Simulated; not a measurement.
**What a change does: single-point calculation on HgTe**

System: HgTe (2 atoms in the cell).
Method of run A: DFT PBE0, scalar-relativistic, plane waves, PAW, no spin polarisation.

Text and figures count atoms from 1; the logs count them from 0 in places.

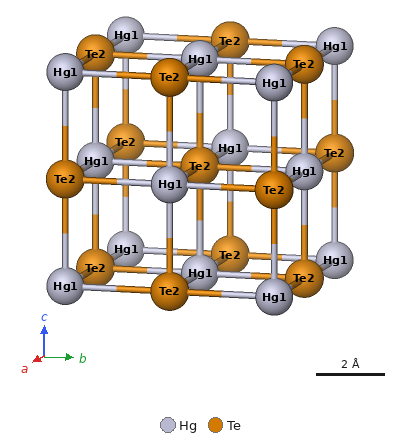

Fig. 1: The structure (ball-and-stick view of the cell 4 times as large as that of the calculation, set on its symmetry axes, seen slightly off an axis; atoms are numbered from 1 in the order of the input).

**Input file, run A**
```yaml
crystal:
  lattice:
    - [0.0, 3.23, 3.23]
    - [3.23, 0.0, 3.23]
    - [3.23, 3.23, 0.0]
  atoms:
    - { symbol: Hg, position: [0.0, 0.0, 0.0] }
    - { symbol: Te, position: [0.5, 0.5, 0.5] }
basis:
  ecutwfc: 420
kpoints:
  mp_grid: { grid: [6, 6, 6] }
hamiltonian:
  xc: pbe0
scf:
  occupations: { method: gaussian, width: 0.05 }
output:
  forces: true
  stress: true
  eigenvalues: true
```

Launched with:
```bash
dft run input.yaml --threads 4 --pin off --max-ram 12288MiB --backend cpu --events-out ev --progress --plain --runs-dir out
```

Hardware: 4 threads of AMD EPYC (Zen 3), 64 GiB of memory available, shared host.

**Output, shortened to warnings, some set-up lines, iterations and results (run A)**
```
Warning: output.stress: scf.convergence.dr2_threshold = 1e-7 eV (the SCF's general default) is looser than the 2e-10 eV advised for a printed stress (1e-10 eV for each atom of the cell: 2). What an SCF threshold leaves in a stress goes as its square root, and in the free energy as the threshold itself, and one threshold admits the most on a small cell: of the crystals measured, under no hybrid …
Warning: output.stress: scf.exx.energy_threshold = 1e-6 eV is looser than the 2e-8 eV advised for a stress under a hybrid functional (1e-8 eV for each atom of the cell: 2). Every SCF of the exchange loop can meet its threshold on dr2 while the loop round them stops early: no threshold on dr2 bounds what that leaves in the stress. Set scf.exx.energy_threshold to 2e-8 eV or tighter. The threshold …
Basis set: ecut = 420 eV, 1363 PW (Γ), exchange–correlation on 64×64×64 points (8 copies of the dense FFT grid, shifted against one another)
Symmetry: 48 space group operations
k-points: 16 of 216
Initial density: superposition of atomic densities (neutral atoms: chi_scale 0, normalization atom), corrected by the library's trained network
[...]
SCF iter   1: F=—  HF=-20793.315331 eV  |F-HF|=—  |Δ(HF+E_count)|=         —  Δρ=2.79e-3  dr2=4.78e-3  ethr=1.77e-3  ⟨swp⟩=7.5  Hψ=1427  notcnv=0
SCF iter   2: F=—  HF=-20793.314257 eV  |F-HF|=—  |Δ(HF+E_count)|=   1.07e-3  Δρ=4.47e-4  dr2=2.12e-4  ethr=6.06e-7  ⟨swp⟩=3.1  Hψ=1611  notcnv=0
SCF iter   3: F=—  HF=-20793.314286 eV  |F-HF|=—  |Δ(HF+E_count)|=   2.85e-5  Δρ=1.97e-4  dr2=2.19e-5  ethr=5.89e-7  ⟨swp⟩=3.0  Hψ=776  notcnv=0
SCF iter   4: F=—  HF=-20793.314308 eV  |F-HF|=—  |Δ(HF+E_count)|=   2.29e-5  Δρ=7.67e-5  dr2=2.91e-6  ethr=6.08e-8  ⟨swp⟩=3.0  Hψ=781  notcnv=0
SCF iter   5: F=—  HF=-20793.314321 eV  |F-HF|=—  |Δ(HF+E_count)|=   1.29e-5  Δρ=2.73e-5  dr2=3.90e-7  ethr=8.08e-9  ⟨swp⟩=3.0  Hψ=739  notcnv=0
[... 16 lines ...]
SCF iter   3: F=—  HF=-20797.025047 eV  |F-HF|=—  |Δ(HF+E_count)|=   9.00e-5  Δρ=1.91e-5  dr2=7.20e-7  ethr=7.19e-11  ⟨swp⟩=4.6  Hψ=1210  notcnv=0
SCF iter   4: F=—  HF=-20797.025047 eV  |F-HF|=—  |Δ(HF+E_count)|=   2.59e-7  Δρ=3.09e-6  dr2=2.10e-8  ethr=7.19e-11  ⟨swp⟩=4.2  Hψ=949  notcnv=0
SCF iter   5: F=—  HF=-20797.025047 eV  |F-HF|=—  |Δ(HF+E_count)|=  4.73e-10  Δρ=6.79e-7  dr2=1.94e-8  ethr=5.75e-12  ⟨swp⟩=3.0  Hψ=941  notcnv=0
SCF iter   6: F=-20797.025047 eV  HF=-20797.025047 eV  |F-HF|=9.39e-9  |Δ(HF+E_count)|=   1.25e-7  Δρ=2.72e-6  dr2=1.28e-8  ethr=1.86e-12 (applied; sched 1.00e-12)  ⟨swp⟩=4.6 …
SCF 4 converged in 6 iterations: F = -20797.025047 eV  dr2 = 1.28e-8
  Residual-converged pass: ⟨swp⟩=2.0  Hψ=406  notcnv=0  max |occ|·‖R‖ = 2.4e-6 eV (tolerance 2.4e-6 eV)  dr2=1.28e-8  dr2_onsite=1.20e-10  max |Δocc| = 2.1e-17
hybrid outer 3: dexx = +7.469e-7 eV, tail = 2.88e-8 eV, Δε = 5.45e-3 eV (about 3.16e-4 eV left of the loop's levels)
hybrid SCF converged: 3 outer / 15 inner (+7 warm-up), last move |dexx| = 7.47e-7 eV, tail = 2.88e-8 eV
Stability not checked: this state was not tested for a lower state beside it, because the functional holds exact exchange (a hybrid, or Hartree-Fock), whose exchange loop this test does not read (fock_operator; see scf.lower_state_search)
Free energy (F): -20797.025047 eV
Frozen-core exchange: fock
Harris-Foulkes:  -20797.025047 eV  (|F-HF|=9.39e-9)
Internal energy: -20797.021981 eV  (E = F + TS)
E sigma→0 (E₀):  -20797.023514 eV
Entropy (-TS):   -0.003066 eV (-1.533 meV/atom)
Fermi energy:    7.917976 eV
--- Per-component energies (eV) ---
  E_band       = -862.278516
  E_kinetic    = 779.094089
  E_local      = -4393.102775  (includes V_loc(G=0)·N_el)
  E_nonlocal   = -235.875528
  E_hartree    = 2137.089524
  E_xc         = -263.418165
  E_vxc        = -279.541483  (∫ρ·V_xc dr)
  E_exx        = -136.965366  (= α·E_x^exact, valence–valence)
  E_paw        = -14552.408719  (= ΣΔE_a)
  E_vpaw       = -733.103133  (= ΣTr[D̂ρ^β])
  E_aug_tail   = 0.000717  (compensation charges beyond the density's cutoff)
  E_ewald      = -4129.419956
  E_core_change = -2.015804  (= ΣΔE_core)
  E_smearing   = -0.003066  (= −TS)
  E_closure    = 0.000000  (closes the sum)
  Σ components = -20797.025047   (vs F -20797.025047, Δ=0.00e0)
--- Forces (eV/Å), atoms counted from 1 ---
  atom   1  Hg    -0.00000000     0.00000000    -0.00000000
  atom   2  Te    -0.00000000     0.00000000    -0.00000000
  max |Σ_I F_I| component: 2.38e-30 eV/Å
--- Stress (GPa, compression-positive) ---
       -6.486023       0.000000       0.000000
       -0.000000      -6.486023       0.000000
        0.000000       0.000000      -6.486023
  P = ⅓ Tr σ = -6.4860 GPa (-64.860 kbar)
```

For run B the input was changed thus:
```diff
-    - [0.0, 3.23, 3.23]
-    - [3.23, 0.0, 3.23]
-    - [3.23, 3.23, 0.0]
+    - [0.0, 3.0086879028, 3.0086879028]
+    - [3.0086879028, 0.0, 3.0086879028]
+    - [3.0086879028, 3.0086879028, 0.0]
```

Predict how the results change.

With the same functional and potentials, run B lies 142.5 meV per atom lower. The pressure goes from −6.49 to 1.34 GPa. The volume per atom goes from 33.70 to 27.24 Å³. The SCF takes 23 iterations against 22. The plane waves at Γ go from 1363 to 1067. On the same kind of shared host run B took about 0.56 times as long.

**Output, shortened to warnings, some set-up lines, iterations and results (run B)**
```
Warning: output.stress: scf.convergence.dr2_threshold = 1e-7 eV (the SCF's general default) is looser than the 2e-10 eV advised for a printed stress (1e-10 eV for each atom of the cell: 2). What an SCF threshold leaves in a stress goes as its square root, and in the free energy as the threshold itself, and one threshold admits the most on a small cell: of the crystals measured, under no hybrid …
Warning: output.stress: scf.exx.energy_threshold = 1e-6 eV is looser than the 2e-8 eV advised for a stress under a hybrid functional (1e-8 eV for each atom of the cell: 2). Every SCF of the exchange loop can meet its threshold on dr2 while the loop round them stops early: no threshold on dr2 bounds what that leaves in the stress. Set scf.exx.energy_threshold to 2e-8 eV or tighter. The threshold …
Basis set: ecut = 420 eV, 1067 PW (Γ), exchange–correlation on 60×60×60 points (8 copies of the dense FFT grid, shifted against one another)
Symmetry: 48 space group operations
k-points: 16 of 216
Initial density: superposition of atomic densities (neutral atoms: chi_scale 0, normalization atom), corrected by the library's trained network
[...]
SCF iter   1: F=—  HF=-20793.454877 eV  |F-HF|=—  |Δ(HF+E_count)|=         —  Δρ=3.08e-3  dr2=4.58e-3  ethr=1.77e-3  ⟨swp⟩=7.5  Hψ=1465  notcnv=0
SCF iter   2: F=—  HF=-20793.453491 eV  |F-HF|=—  |Δ(HF+E_count)|=   1.39e-3  Δρ=5.00e-4  dr2=1.86e-4  ethr=5.28e-7  ⟨swp⟩=3.8  Hψ=1627  notcnv=0
SCF iter   3: F=—  HF=-20793.453480 eV  |F-HF|=—  |Δ(HF+E_count)|=   1.03e-5  Δρ=2.53e-4  dr2=2.47e-5  ethr=5.16e-7  ⟨swp⟩=3.0  Hψ=761  notcnv=0
SCF iter   4: F=—  HF=-20793.453484 eV  |F-HF|=—  |Δ(HF+E_count)|=   3.49e-6  Δρ=8.75e-5  dr2=2.39e-6  ethr=6.86e-8  ⟨swp⟩=3.0  Hψ=792  notcnv=0
SCF iter   5: F=—  HF=-20793.453488 eV  |F-HF|=—  |Δ(HF+E_count)|=   3.79e-6  Δρ=2.75e-5  dr2=1.35e-7  ethr=6.63e-9  ⟨swp⟩=3.0  Hψ=772  notcnv=0
[... 17 lines ...]
SCF iter   3: F=—  HF=-20797.310054 eV  |F-HF|=—  |Δ(HF+E_count)|=   8.97e-5  Δρ=1.40e-5  dr2=1.44e-7  ethr=1.74e-11  ⟨swp⟩=4.4  Hψ=1287  notcnv=0
SCF iter   4: F=—  HF=-20797.310054 eV  |F-HF|=—  |Δ(HF+E_count)|=   4.89e-8  Δρ=2.35e-6  dr2=1.48e-8  ethr=1.74e-11  ⟨swp⟩=4.0  Hψ=1033  notcnv=0
SCF iter   5: F=—  HF=-20797.310054 eV  |F-HF|=—  |Δ(HF+E_count)|=  1.82e-11  Δρ=5.89e-7  dr2=1.40e-8  ethr=2.48e-12  ⟨swp⟩=2.4  Hψ=649  notcnv=0
SCF iter   6: F=-20797.310054 eV  HF=-20797.310054 eV  |F-HF|=1.02e-9  |Δ(HF+E_count)|=   1.28e-7  Δρ=1.57e-6  dr2=1.69e-9  ethr=1.81e-12 (applied; sched 1.00e-12)  ⟨swp⟩=4.1 …
SCF 4 converged in 6 iterations: F = -20797.310054 eV  dr2 = 1.69e-9
  Residual-converged pass: ⟨swp⟩=1.9  Hψ=389  notcnv=0  max |occ|·‖R‖ = 2.3e-6 eV (tolerance 2.4e-6 eV)  dr2=1.69e-9  dr2_onsite=1.30e-10  max |Δocc| = 4.5e-18
hybrid outer 3: dexx = +3.398e-7 eV, tail = 5.36e-9 eV, Δε = 4.03e-3 eV (about 1.39e-4 eV left of the loop's levels)
hybrid SCF converged: 3 outer / 16 inner (+7 warm-up), last move |dexx| = 3.40e-7 eV, tail = 5.36e-9 eV
Stability not checked: this state was not tested for a lower state beside it, because the functional holds exact exchange (a hybrid, or Hartree-Fock), whose exchange loop this test does not read (fock_operator; see scf.lower_state_search)
Free energy (F): -20797.310054 eV
Frozen-core exchange: fock
Harris-Foulkes:  -20797.310054 eV  (|F-HF|=1.02e-9)
Internal energy: -20797.306988 eV  (E = F + TS)
E sigma→0 (E₀):  -20797.308521 eV
Entropy (-TS):   -0.003066 eV (-1.533 meV/atom)
Fermi energy:    11.596759 eV
--- Per-component energies (eV) ---
  E_band       = -755.001106
  E_kinetic    = 783.713388
  E_local      = -3895.885591  (includes V_loc(G=0)·N_el)
  E_nonlocal   = -236.564479
  E_hartree    = 1941.942458
  E_xc         = -265.697554
  E_vxc        = -282.623971  (∫ρ·V_xc dr)
  E_exx        = -137.537885  (= α·E_x^exact, valence–valence)
  E_paw        = -14552.091776  (= ΣΔE_a)
  E_vpaw       = -732.447934  (= ΣTr[D̂ρ^β])
  E_aug_tail   = 0.000755  (compensation charges beyond the density's cutoff)
  E_ewald      = -4433.170501
  E_core_change = -2.015804  (= ΣΔE_core)
  E_smearing   = -0.003066  (= −TS)
  E_closure    = 0.000000  (closes the sum)
  Σ components = -20797.310054   (vs F -20797.310054, Δ=3.64e-12)
--- Forces (eV/Å), atoms counted from 1 ---
  atom   1  Hg    -0.00000000    -0.00000000     0.00000000
  atom   2  Te    -0.00000000     0.00000000    -0.00000000
  max |Σ_I F_I| component: 5.46e-30 eV/Å
--- Stress (GPa, compression-positive) ---
        1.336215      -0.000000       0.000000
       -0.000000       1.336215       0.000000
       -0.000000      -0.000000       1.336215
  P = ⅓ Tr σ = 1.3362 GPa (13.362 kbar)
```

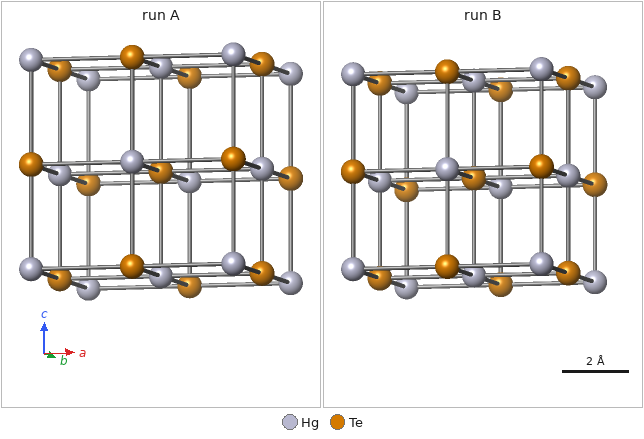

Fig. 2: The two input geometries at one scale (ball-and-stick view of the cell 4 times as large as that of the calculation, set on its symmetry axes, seen at an oblique angle). The atoms keep their places relative to the cell (all moves are under 0.005 Å). Cell: a = b = c 6.460 → 6.017 Å (−6.9 %). Volume −19.2 %. Among the contacts that change: Hg–Te 3.230 → 3.009 Å.

**The two runs side by side**

| quantity | run A | run B |
| --- | --- | --- |
| outcome | converged | converged |
| free energy per atom (eV) | −10398.5125 | −10398.6550 |
| energy per atom, smearing taken to zero (eV) | −10398.5118 | −10398.6543 |
| gap on the mesh (eV) | 0.00 | 0.00 |
| pressure (GPa) | −6.49 | 1.34 |
| volume per atom (Å³) | 33.70 | 27.24 |
| largest force (eV/Å) | 0.000 | 0.000 |
| SCF iterations | 22 | 23 |
| irreducible k-points | 16 | 16 |
| plane waves at Γ | 1363 | 1067 |
| wall time (shared host) | 28 s | 16 s |

For both runs: Warnings: the exchange loop's threshold is looser than advised for the stress; the SCF threshold is looser than advised for the printed stress. Spin–orbit coupling is left out, which matters for Hg. For run A: The cell is under a tension of 6.5 GPa at this level, so it is not at its equilibrium volume.
